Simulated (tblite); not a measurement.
**Run report: SiSbNH₆, frequency calculation**

The run: frequency calculation of SiSbNH₆, SMILES N[SiH2][SbH2]. Method and program: GFN2-xTB, R-SCC (tblite 0.8.0).

The geometry was optimised with GFN2-xTB.

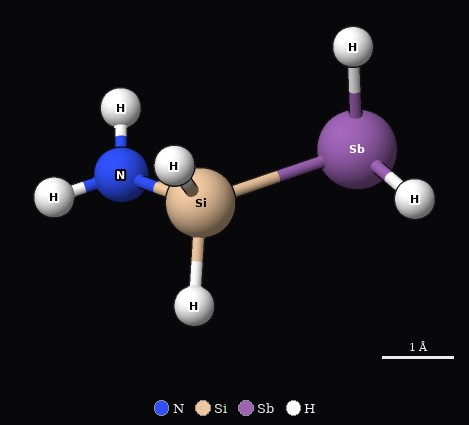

*The input geometry (ball-and-stick view, seen at a tilt). Sticks mark near contacts.*

Bond lengths as drawn: H–N 1.01 Å, H–Sb 1.69 to 1.70 Å, H–Si 1.46 to 1.47 Å, N–Si 1.73 Å and Sb–Si 2.53 Å.

## Results in brief

- outcome: converged
- total energy: −9.916352 hartree
- basis functions: 28
- largest force: 0.001 eV/Å
- HOMO: −9.36 eV
- LUMO: −5.55 eV
- zero-point energy: 0.053140 hartree
- dipole moment: 1.90 D
- wavenumbers, lowest and highest: 53 and 3494 cm⁻¹
- hardware: 1 thread of Intel Xeon @ 2.50GHz (Skylake/Cascade Lake), 189 GiB of memory available, shared host
- wall time: 1.4 s
- peak memory: 0.065 GiB

## The input (run.py)
```python
import json
import numpy as np
from tblite.interface import Calculator
from tblite.interface import symbols_to_numbers
from ase.data import atomic_masses

symbols = list(map(str, np.loadtxt("molecule.xyz", skiprows=2, usecols=0, dtype=str, ndmin=1)))
numbers = np.array(symbols_to_numbers(symbols))
positions = np.loadtxt("molecule.xyz", skiprows=2, usecols=(1, 2, 3), ndmin=2) / 0.5291772

calc = Calculator("GFN2-xTB", numbers, positions, charge=0, uhf=0)
calc.set("verbosity", 0)
calc.set("accuracy", 0.01)
result = calc.singlepoint()
h = 0.005  # bohr
n = positions.size
H, D = np.zeros((n, n)), np.zeros((n, 3))
for a in range(n):
    g, d = [], []
    for sign in (1, -1):
        x = positions.ravel().copy()
        x[a] += sign * h
        calc.update(x.reshape(-1, 3))
        y = calc.singlepoint()
        g.append(y.get('gradient').ravel())
        d.append(y.get('dipole'))
    H[a], D[a] = (g[0] - g[1]) / (2 * h), (d[0] - d[1]) / (2 * h)
mass = np.repeat(atomic_masses[numbers], 3)
H = (H + H.T) / 2 / np.sqrt(np.outer(mass, mass))
# project out translations and rotations
com = positions - atomic_masses[numbers] @ positions / atomic_masses[numbers].sum()
T = [np.tile(v, len(numbers)) for v in np.eye(3)] + [np.cross(com, v).ravel() for v in np.eye(3)]
U, sv, _ = np.linalg.svd((np.array(T) * np.sqrt(mass)).T)
Q = U[:, (sv > 1e-3 * sv.max()).sum():]
w, V = np.linalg.eigh(Q.T @ H @ Q)
freq = np.sign(w) * np.sqrt(np.abs(w)) * 5140.487
inten = (((Q @ V).T / np.sqrt(mass)) @ D) ** 2
inten = inten.sum(axis=1) * 974.88
print(f"E = {result.get('energy'):.8f} Eh, max gradient {np.abs(result.get('gradient')).max():.2e} Eh/bohr")
print("mode   frequency/cm^-1   IR/(km/mol)")
for i, (v, s) in enumerate(zip(freq, inten), 1):
    print(f"{i:4d} {v:14.2f} {s:14.3f}")
zpe = freq[freq > 0].sum() / 2 / 219474.63
print(f"imaginary modes: {(freq < -10).sum()}, zero-point energy {zpe:.6f} Eh = {zpe * 27.211386:.4f} eV")
out = {k: np.asarray(result.get(k)).tolist() for k in ("energy", "gradient", "charges", "dipole", "orbital-energies", "orbital-occupations")}
out.update(symbols=symbols, positions=(positions * 0.529177210903).tolist(), frequencies=freq.tolist(), intensities=inten.tolist(), zpe=zpe)
json.dump(out, open("results.json", "w"))
```

## File molecule.xyz
```
9

N     -0.879542     0.809978    -1.162019
Si     0.293719     0.559260     0.082224
Sb    -0.545304    -1.531266     1.225776
H     -1.080365     0.049951    -1.792920
H     -0.824334     1.666303    -1.689800
H      0.158629     1.742987     0.930897
H      1.686936     0.550471    -0.394665
H      0.560103    -2.496904     0.370712
H      0.630178    -1.350780     2.429805
```

Run as:
```bash
python run.py
```

## Log
```
E = -9.91635227 Eh, max gradient 1.13e-05 Eh/bohr
mode   frequency/cm^-1   IR/(km/mol)
   1          52.87          9.684
   2         137.19          0.646
   3         227.52         17.825
   4         319.32          2.496
   5         380.51         18.337
   6         520.56         96.035
   7         546.18         26.490
   8         553.09         70.002
   9         594.30        171.549
  10         673.04        373.170
  11         814.66        204.366
  12         835.48        238.478
  13         838.16        203.240
  14         876.74        144.125
  15        1481.71       1004.857
  16        1534.97         61.611
  17        1606.17        993.838
  18        2138.76        380.779
  19        2238.20        285.771
  20        3462.35          0.977
  21        3493.95          6.218
imaginary modes: 0, zero-point energy 0.053140 Eh = 1.4460 eV
```

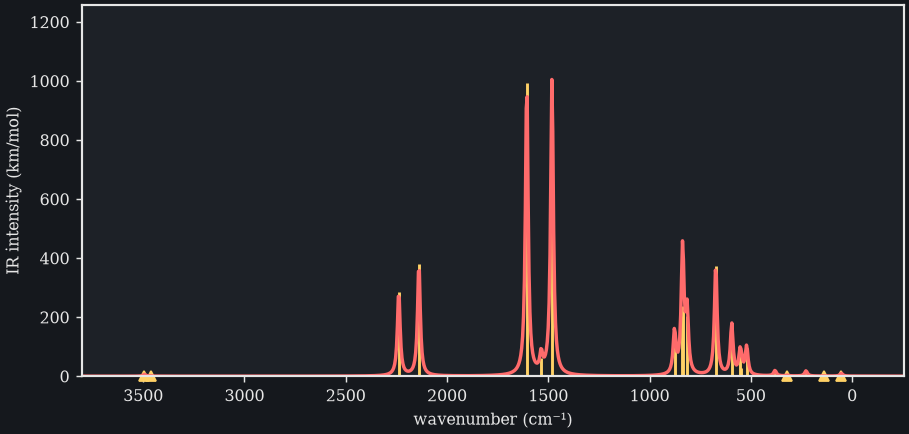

*Harmonic infrared spectrum, unscaled: sticks (degenerate modes added up, dark ones marked on the axis) with a Lorentzian envelope of 16 cm⁻¹ full width, scaled to the tallest stick.*

21 modes from 53 to 3494 cm⁻¹, none imaginary. The strongest line is at 1482 cm⁻¹ (1005 km/mol).

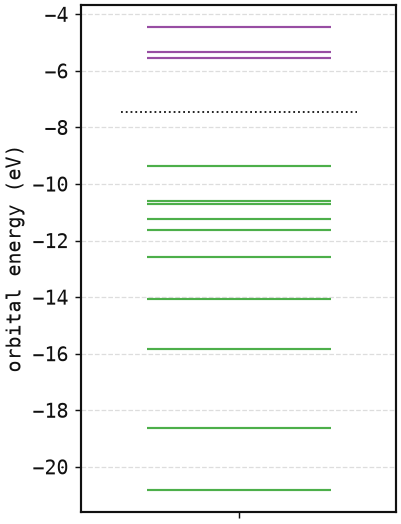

*Orbital energies near the frontier; the dotted line parts filled from empty levels, and levels within 0.02 eV of each other stand side by side.*

Highest filled −9.36 eV, lowest empty −5.55 eV, 3.81 eV apart.

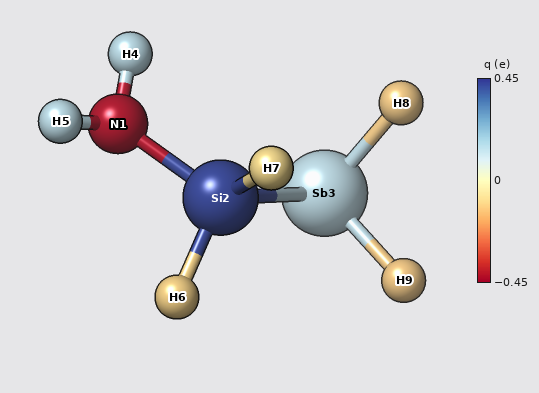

*Mulliken charges, as the colour of each atom (ball-and-stick view, seen at a tilt; atoms are numbered from 1 in the order of the input).*

By element: N −0.42, Si +0.42, Sb +0.14 and H −0.12 to +0.15 e.
